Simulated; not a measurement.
## CF/CF (chair bilayer): band gap by G0W0 on PBEsol

Wanted: the fundamental gap of CF/CF (chair bilayer) with a many-body correction, and what it costs.

Calculated with an electronic-structure code; PBEsol, then G0W0 on it, plane waves, PAW.

## Step 1: The structure

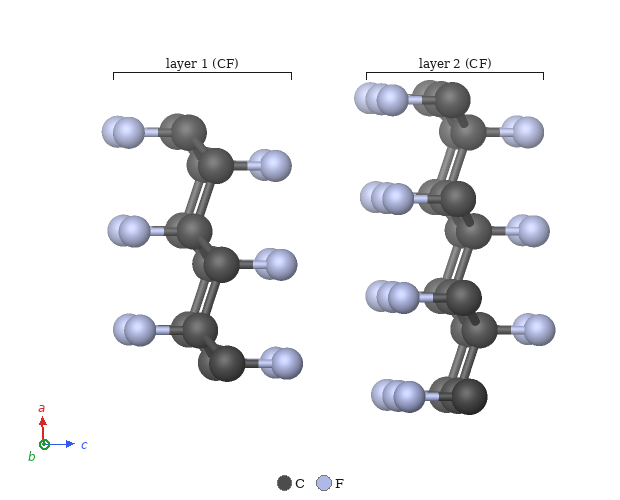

Start, viewed from the side, with the c axis across the page; carbon dark grey, fluorine light blue. 3×2×1 cells are drawn. Some periodic images of atoms are drawn too.

The cell holds 8 atoms: 4 C and 4 F. Cell: a = 2.610 Å, b = 2.610 Å, c = 45.600 Å, α = 90.0°, β = 90.0°, γ = 120.0°. Regions: layer 1 (CF), 4 atoms (2 C and 2 F); layer 2 (CF), 4 atoms (2 C and 2 F). Vacuum lies along c.

The start is a generated structure, not a measured one. The Coulomb interaction is cut off across the vacuum.

## Step 2: Relaxation

Gaps follow bond lengths, so the structure is brought to rest first.

This step: DFT, PBEsol-D3(BJ), plane waves, PAW; PAW set soft_1.

input.yaml reads:

```yaml
crystal:
  lattice:
    - [2.61, 0.0, 0.0]
    - [-1.305, 2.2603263039, 0.0]
    - [0.0, 0.0, 45.6]
  atoms:
    - { symbol: C, position: [0.3333333333, 0.6666666667, 0.4401315789] }
    - { symbol: C, position: [0.6666666667, 0.3333333333, 0.4291666667] }
    - { symbol: F, position: [0.3333333333, 0.6666666667, 0.4703947368] }
    - { symbol: F, position: [0.6666666667, 0.3333333333, 0.3989035087] }
    - { symbol: C, position: [0.6666666667, 0.3333333333, 0.5708333333] }
    - { symbol: C, position: [0.0, 0.0, 0.5598684211] }
    - { symbol: F, position: [0.6666666667, 0.3333333333, 0.6010964913] }
    - { symbol: F, position: [0.0, 0.0, 0.5296052632] }
  periodic: [true, true, false]
kpoints:
  mp_grid: { grid: [9, 9, 1] }
hamiltonian:
  xc: pbesol
  dispersion: d3bj
  pseudopotentials: { kind: paw, paw: { folder: soft_1 }, xc_functional: pbe }
scf:
  occupations: { method: fermi_dirac, width: 0.02 }
relax:
  f_tol: 0.01
  max_steps: 100
  cell: {}
output:
  write_density: true
  write_potential: true
  elf: true
  volumetric_format: npy
```

Command:

```bash
> dft run input.yaml --threads 4 --pin off --max-ram 17510MiB --backend cpu --events-out ev --progress --plain --runs-dir out
```

Numbers of over 12 decimals in the logs are rounded to 6 here.

What it wrote:

```text
Engine: dft, aarch64-unknown-linux-gnu
Pseudopotentials: kind: paw
Pseudopotential: C, paw, valence charge 4, recommended cutoff 420 eV (normal), soft_1/C.paw
Pseudopotential: F, paw, valence charge 7, recommended cutoff 420 eV (normal), soft_1/F.paw
Functional definition: PBEsol
  exchange = pbesol_x
  correlation = pbesol_c
Crystal: 8 atoms, lattice volume = 269.015 Å³
Basis set: ecut = 420 eV, 5391 PW (Γ), exchange–correlation on 36×36×640 points (8 copies of the dense FFT grid, shifted against one another)
Bands: 30, of which v1, the nominal top of the filled ones, is band 22 counted from 1 (21 counted from 0)
Symmetry: 12 space group operations
Space group: P-3m1 (ITA 164), of the structure as read, at distance tolerance 6.5e-5 Å
k-points: 12 of 81
Non-local potential: C, projectors of the file, l = 0: 2, l = 1: 2, l = 2: 1
Non-local potential: F, projectors of the file, l = 0: 2, l = 1: 2, l = 2: 1
PAW form: soft (Blöchl's): semilocal exchange-correlation on the pseudo side does not see the compensation charge
PAW frozen core: C, regenerated for the run's functional, and the local potential with it (the file was generated under x = pbe(κ = 0.804, μ = 0.219515), c = pbe(β = 0.066725))
PAW frozen core: F, regenerated for the run's functional, and the local potential with it (the file was generated under x = pbe(κ = 0.804, μ = 0.219515), c = pbe(β = 0.066725))
PAW one-centre angular grid: C, 110 points (default); XC on 64 Gauss nodes
PAW one-centre angular grid: F, 110 points (default); XC on 64 Gauss nodes
Initial density: superposition of atomic densities (neutral atoms: chi_scale 0, normalization atom)
Initial wavefunctions: pseudopotential atomic-orbital guess
Functional: x = pbesol(κ = 0.804, μ = 0.123457), c = pbesol(β = 0.046)
SCF iter   1: F=—  HF=-4186.275156 eV  |F-HF|=—  |Δ(HF+E_count)|=         —  Δρ=6.16e-2  dr2=4.44e0  ethr=3.10e-3  ⟨swp⟩=11.7  Hψ=2496  notcnv=0
preconditioner: auto → Resta (q_TF=auto, 2.018 Å⁻¹)  ε∞=1.7  [insulator: Δε(μ)=3.477 eV  Ē_g=18.574 eV  σ=0.020 eV  W_gap=1.00  n_scr=28 (ndim 8)  ℏωp=15.0 eV  f_vac=0.738  D(μ)=0.00/eV (n_scr^D=0)  ε∞_Penn≈1.7  vacuum switching on, ρ_ref=2.5e-2 e/Å³]
SCF iter   2: F=—  HF=-4185.092637 eV  |F-HF|=—  |Δ(HF+E_count)|=    1.18e0  Δρ=2.92e-2  dr2=8.17e-1  ethr=3.10e-3  ⟨swp⟩=2.7  Hψ=796  notcnv=0  defer=38
SCF iter   3: F=—  HF=-4184.923280 eV  |F-HF|=—  |Δ(HF+E_count)|=   1.69e-1  Δρ=1.17e-2  dr2=2.21e-1  ethr=1.86e-3  ⟨swp⟩=3.4  Hψ=799  notcnv=0  defer=40
SCF iter   4: F=—  HF=-4184.878425 eV  |F-HF|=—  |Δ(HF+E_count)|=   4.49e-2  Δρ=1.46e-3  dr2=2.28e-3  ethr=5.03e-4  ⟨swp⟩=2.7  Hψ=754  notcnv=0  defer=40
SCF iter   5: F=—  HF=-4184.878248 eV  |F-HF|=—  |Δ(HF+E_count)|=   1.77e-4  Δρ=3.76e-4  dr2=2.89e-4  ethr=5.19e-6  ⟨swp⟩=3.4  Hψ=953  notcnv=0  defer=40
SCF iter   6: F=—  HF=-4184.878222 eV  |F-HF|=—  |Δ(HF+E_count)|=   2.55e-5  Δρ=2.04e-4  dr2=1.31e-4  ethr=6.57e-7  ⟨swp⟩=3.6  Hψ=807  notcnv=0  defer=40
SCF iter   7: F=—  HF=-4184.878206 eV  |F-HF|=—  |Δ(HF+E_count)|=   1.64e-5  Δρ=4.28e-5  dr2=1.86e-6  ethr=2.98e-7  ⟨swp⟩=2.5  Hψ=511  notcnv=0  defer=40
SCF iter   8: F=—  HF=-4184.878283 eV  |F-HF|=—  |Δ(HF+E_count)|=   7.70e-5  Δρ=9.49e-6  dr2=1.20e-7  ethr=4.23e-9  ⟨swp⟩=3.2  Hψ=787  notcnv=0  defer=40
SCF iter   9: F=-4184.878283 eV  HF=-4184.878283 eV  |F-HF|=4.80e-9  |Δ(HF+E_count)|=   8.33e-8  Δρ=2.77e-6  dr2=1.44e-8  ethr=2.27e-10  ⟨swp⟩=13.0  Hψ=3206  notcnv=0
SCF 1 converged in 9 iterations: F = -4184.878283 eV  dr2 = 1.44e-8
  greatest PAW one-centre occupation: 0.933 electrons in one spin orbital (limit 2), on the F atom at site 7 (counted from 0), in its partial waves of l = 0
relax step   1: F+E_penalty+E_count = -4184.87828270 eV  Δ(F+E_penalty+E_count) = +0.000e0 eV  max|allowed force component| = 7.383e-1 eV/Å  Δτ_max = 0.0000 Å  P = -6.775 N/m  Ω = 269.015 Å³  fix = [c, alpha, beta]  reactions: c -0.000 N/m  (9 SCF iters, dr2 threshold 1.00e-7 eV, accepted)
[... from here on, the SCF cycles and remarks between the steps are left out ...]
relax step   2: F+E_penalty+E_count = -4184.93335270 eV  Δ(F+E_penalty+E_count) = -5.507e-2 eV  max|allowed force component| = 2.569e-1 eV/Å  Δτ_max = 0.0315 Å  P = -3.024 N/m  Ω = 265.445 Å³  energy of the carried Pulay correction = +4.511e-3 eV  fix = [c, alpha, beta]  reactions: c -0.000 N/m  (7 SCF iters, dr2 threshold 8.00e-7 eV, accepted)
relax step   3: F+E_penalty+E_count = -4184.94661019 eV  Δ(F+E_penalty+E_count) = -1.326e-2 eV  max|allowed force component| = 1.801e-2 eV/Å  Δτ_max = 0.0264 Å  P = +0.574 N/m  Ω = 262.099 Å³  energy of the carried Pulay correction = +8.794e-3 eV  fix = [c, alpha, beta]  reactions: c +0.000 N/m  (7 SCF iters, dr2 threshold 8.00e-7 eV, accepted)
relax step   4: F+E_penalty+E_count = -4184.94613465 eV  Δ(F+E_penalty+E_count) = +4.755e-4 eV  max|allowed force component| = 1.336e-2 eV/Å  Δτ_max = 0.0046 Å  P = -0.017 N/m  Ω = 262.667 Å³  energy of the carried Pulay correction = +8.064e-3 eV  fix = [c, alpha, beta]  reactions: c -0.000 N/m  (6 SCF iters, dr2 threshold 2.23e-7 eV, accepted)
relax step   5: F+E_penalty+E_count = -4184.94618097 eV  Δ(F+E_penalty+E_count) = -4.632e-5 eV  max|allowed force component| = 3.599e-3 eV/Å  Δτ_max = 0.0019 Å  P = +0.000 N/m  Ω = 262.643 Å³  energy of the carried Pulay correction = +8.094e-3 eV  fix = [c, alpha, beta]  reactions: c +0.000 N/m  (6 SCF iters, dr2 threshold 1.12e-8 eV, accepted)
relax step   6: F+E_penalty+E_count = -4184.93952115 eV  Δ(F+E_penalty+E_count) = +6.660e-3 eV  max|allowed force component| = 3.259e-3 eV/Å  Δτ_max = 0.0000 Å  P = -0.305 N/m  Ω = 262.643 Å³  fix = [c, alpha, beta]  reactions: c -0.000 N/m  stress off target by 3.05e-1 N/m on what of the cell is left free  SCF on the basis re-selected at this cell (its energy is not comparable with the rows above)  (7 SCF iters)
relax step   7: F+E_penalty+E_count = -4184.93994212 eV  Δ(F+E_penalty+E_count) = -4.210e-4 eV  max|allowed force component| = 1.233e-2 eV/Å  Δτ_max = 0.0043 Å  P = +0.005 N/m  Ω = 262.354 Å³  energy of the carried Pulay correction = +3.617e-4 eV  fix = [c, alpha, beta]  reactions: c +0.000 N/m  (6 SCF iters, dr2 threshold 6.29e-8 eV, accepted)
relax step   8: F+E_penalty+E_count = -4184.93994152 eV  Δ(F+E_penalty+E_count) = +5.970e-7 eV  max|allowed force component| = 9.919e-5 eV/Å  Δτ_max = 0.0008 Å  P = -0.000 N/m  Ω = 262.358 Å³  energy of the carried Pulay correction = +3.569e-4 eV  fix = [c, alpha, beta]  reactions: c -0.000 N/m  (6 SCF iters, dr2 threshold 9.50e-9 eV, accepted)
relax step   9: F+E_penalty+E_count = -4184.93962641 eV  Δ(F+E_penalty+E_count) = +3.151e-4 eV  max|allowed force component| = 1.248e-4 eV/Å  Δτ_max = 0.0000 Å  P = -0.006 N/m  Ω = 262.358 Å³  fix = [c, alpha, beta]  reactions: c -0.000 N/m  stress off target by 5.96e-3 N/m on what of the cell is left free  SCF on the basis re-selected at this cell (its energy is not comparable with the rows above)  (6 SCF iters)
basis re-selected at this cell: Δ(F+E_penalty+E_count) = +3.151e-4 eV, ΔP = -0.006 N/m vs the last step (what re-selecting the basis moved, of the pressure what is left beyond the Pulay correction that the steps carried, after the strain that the cell walked since its last selection, with what the two solves' SCF thresholds leave and, on support functions, any second-order correction that the steps lacked; it is no m [...]
WARN: The output density's exchange-correlation potential varies sharply where the density is thin. Do not read a vacuum level from v_tot or v_xc, or from such a field of the output density. On a cell that repeats whose density bears no net charge and no dipole along the vacuum's axis use v_es (v_loc + v_h of the components); under efield.dipole_correction with no amplitude use v_es + v_field, which holds any externa [...]
SCF converged after 6 iterations
Free energy (F): -4184.939626 eV
Harris-Foulkes:  -4184.939626 eV  (|F-HF|=1.75e-10)
Internal energy: -4184.939626 eV  (E = F + TS)
E sigma→0 (E₀):  -4184.939626 eV
Fermi energy:    -6.080538 eV
--- Per-component energies (eV) ---
  E_band       = -766.016235
  E_kinetic    = 1138.645523
  E_local      = -236648.802340  (includes V_loc(G=0)·N_el)
  E_nonlocal   = 441.848001
  E_hartree    = 117620.783862
  E_xc         = -487.863779
  E_vxc        = -619.635496  (∫ρ·V_xc dr)
  E_paw        = -1174.958312  (= ΣΔE_a)
  E_vpaw       = -319.642488  (= ΣTr[D̂ρ^β])
  E_aug_tail   = 0.002751  (compensation charges beyond the density's cutoff)
  E_ewald      = 114925.537150
  E_disp       = -0.386656  (pairwise vdW)
  E_core_change = 0.254173  (= ΣΔE_core)
  E_smearing   = -0.000000  (= −TS)
  E_closure    = 0.000000  (closes the sum)
  Σ components = -4184.939626   (vs F -4184.939626, Δ=0.00e0)
--- Forces (eV/Å), atoms counted from 1 ---
  atom   1  C      0.00000000    -0.00000000    -0.00005287
  atom   2  C      0.00000000     0.00000000    -0.00009228
  atom   3  F      0.00000000     0.00000000    -0.00000088
  atom   4  F     -0.00000000    -0.00000000     0.00012480
  atom   5  C     -0.00000000    -0.00000000     0.00009228
  atom   6  C      0.00000000     0.00000000     0.00005287
  atom   7  F      0.00000000     0.00000000    -0.00012480
  atom   8  F     -0.00000000    -0.00000000     0.00000088
  max |Σ_I F_I| component: 6.94e-18 eV/Å
--- 2D stress c σ (N/m, compression-positive) ---
       -0.005957       0.000000      -0.000000
        0.000000      -0.005957       0.000000
       -0.000000       0.000000      -0.000000
  P = ½ c Tr σ = -0.0060 N/m
--- Band table (eV; the first three rows and the last of 12) ---
  k-point 0: bands = [... 18 lower, -7.5775, -7.5775, -7.5693, -7.5693, -4.6158, -4.3306, -0.1662, -0.1571, ... 4 higher]
  k-point 1: bands = [... 18 lower, -8.3584, -8.3511, -7.8685, -7.8574, -3.9996, -3.7228, -0.0806 (-0.0807°), -0.0515 (-0.0515°), ... 4 higher]
  k-point 2: bands = [... 18 lower, -9.8006, -9.7638, -8.4018, -8.3840, -3.0727, -2.9018, 0.1559 (0.1559°), 0.2940 (0.2940°), ... 4 higher]
  k-point 11: bands = [... 18 lower, -11.3863, -11.3215, -10.7232, -10.7232, 1.4093, 1.4110, 1.4110, 1.4215, ... 4 higher]
  ° read free of the cell's end (the report's vacuum.weakly_bound_levels)
--- Relaxed structure (7 steps of the walk, 7 accepted, 2 SCFs on fresh bases) ---
  F+E_penalty+E_count = -4184.93962641 eV   max|allowed force component| = 1.248e-4 eV/Å   (the final SCF, on the basis selected at the relaxed cell)
  cell:  # Å, volume = 262.3582 Å³
    - [2.577506, 0.0, 0]
    - [-1.288753, 2.232185, 0]
    - [0, 0, 45.6]
  atoms:
    - { symbol: C, position: [0.333333, 0.666667, 0.441099] }
    - { symbol: C, position: [0.666667, 0.333333, 0.430282] }
    - { symbol: F, position: [0.333333, 0.666667, 0.470994] }
    - { symbol: F, position: [0.666667, 0.333333, 0.400381] }
    - { symbol: C, position: [0.666667, 0.333333, 0.569718] }
    - { symbol: C, position: [1.4626756320672913e-19, 1.387778780943006e-17, 0.558901] }
    - { symbol: F, position: [0.666667, 0.333333, 0.599619] }
    - { symbol: F, position: [9.711070334628377e-19, 1.387778780943006e-17, 0.529006] }
```

Wall time 13 s (4 threads of Arm Neoverse V2, shared host); peak memory 0.6 GiB; 45 s of CPU time.

Relaxation path:

| step | energy less that of the first step (eV) | largest force component (eV/Å) | volume (Å³) |
| --- | --- | --- | --- |
| 1 | 0.0000 | 0.7383 | 269.01 |
| 2 | -0.0551 | 0.2569 | 265.44 |
| 3 | -0.0683 | 0.0180 | 262.10 |
| 4 | -0.0679 | 0.0134 | 262.67 |
| 5 | -0.0679 | 0.0036 | 262.64 |
| 6* | -0.0612 | 0.0033 | 262.64 |
| 7 | -0.0617 | 0.0123 | 262.35 |
| 8 | -0.0617 | 0.0001 | 262.36 |
| 9* | -0.0613 | 0.0001 | 262.36 |

Relaxation steps marked * repeat the geometry before them on a plane-wave basis chosen anew for their cell, so energy and pressure can jump there.

Forces are held to the 12 operations that the run works with; a distortion that breaks them can't arise in this run.

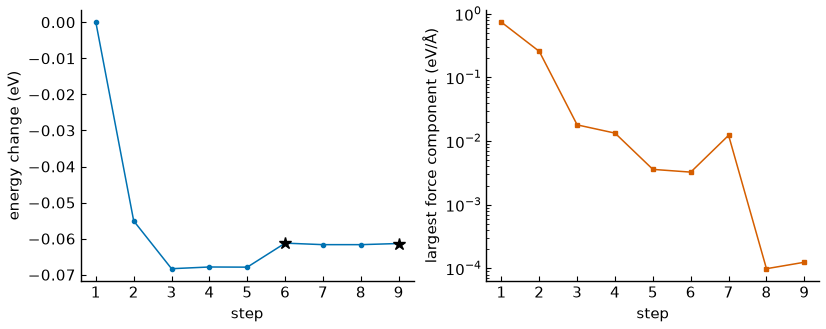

Energy and largest force along the relaxation. Stars mark steps on a basis chosen anew.

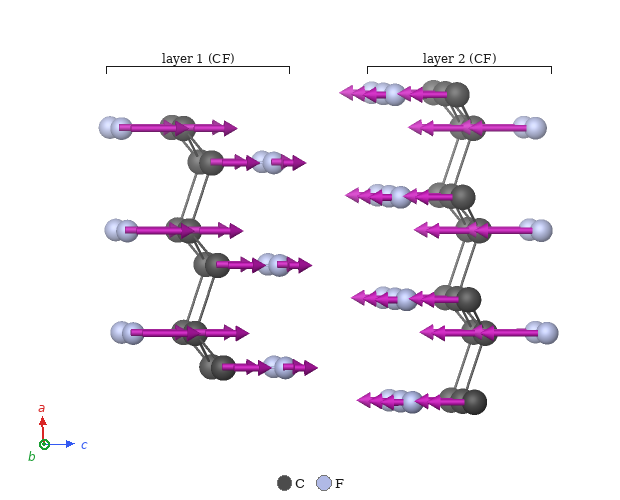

Displacements in the relaxation, exaggerated, measured against the changing cell; the longest in the cell stands for 0.07 Å. 3×2×1 cells are drawn. Some periodic images of atoms are drawn too.

| cell as run | before | after | change |
| --- | --- | --- | --- |
| a (Å) | 2.610 | 2.578 | -1.2 % |
| b (Å) | 2.610 | 2.578 | -1.2 % |

The atoms that moved most (Å, along periodic axes as changes of fractional coordinates times the final cell, across vacuum about the mean position):

| atom | dx | dy | dz | length |
| --- | --- | --- | --- | --- |
| F7 | 0.000 | 0.000 | -0.067 | 0.067 |
| F4 | 0.000 | 0.000 | 0.067 | 0.067 |
| C2 | 0.000 | 0.000 | 0.051 | 0.051 |
| C5 | 0.000 | 0.000 | -0.051 | 0.051 |
| C1 | 0.000 | 0.000 | 0.044 | 0.044 |
| C6 | 0.000 | 0.000 | -0.044 | 0.044 |
| F3 | 0.000 | 0.000 | 0.027 | 0.027 |
| F8 | 0.000 | 0.000 | -0.027 | 0.027 |

The relaxed structure:

```cif
data_structure
_symmetry_space_group_name_H-M 'P 1'
_symmetry_Int_Tables_number 1
_cell_length_a 2.5775
_cell_length_b 2.5775
_cell_length_c 45.6000
_cell_angle_alpha 90.000
_cell_angle_beta 90.000
_cell_angle_gamma 120.000
_cell_volume 262.36
loop_
_atom_site_label
_atom_site_type_symbol
_atom_site_fract_x
_atom_site_fract_y
_atom_site_fract_z
_atom_site_occupancy
C1 C 0.33333 0.66667 0.44110 1
C2 C 0.66667 0.33333 0.43028 1
F3 F 0.33333 0.66667 0.47099 1
F4 F 0.66667 0.33333 0.40038 1
C5 C 0.66667 0.33333 0.56972 1
C6 C 0.00000 0.00000 0.55890 1
F7 F 0.66667 0.33333 0.59962 1
F8 F 0.00000 0.00000 0.52901 1
```

(Part 1 of 2 ends here.)

[Paths, hosts, dates, memory and timing lines, banners, echoed tables and standing remarks are left out of the program output.]

[Logs are printed without paths, hosts, clocks, repeated set-up lines and the standing remarks that a program may print on its own settings, such as how far it seeks lower states.]

[Runs of the session that timed out or met a known fault of the program may be left out.]

[Cells called generated may have been cut or substituted from an entry of the Crystallography Open Database or the Materials Project.]

[Hosts, paths, dates, database ids (printed as entryN), source tags and the programs' standing remarks are cut or masked in the printed files.]
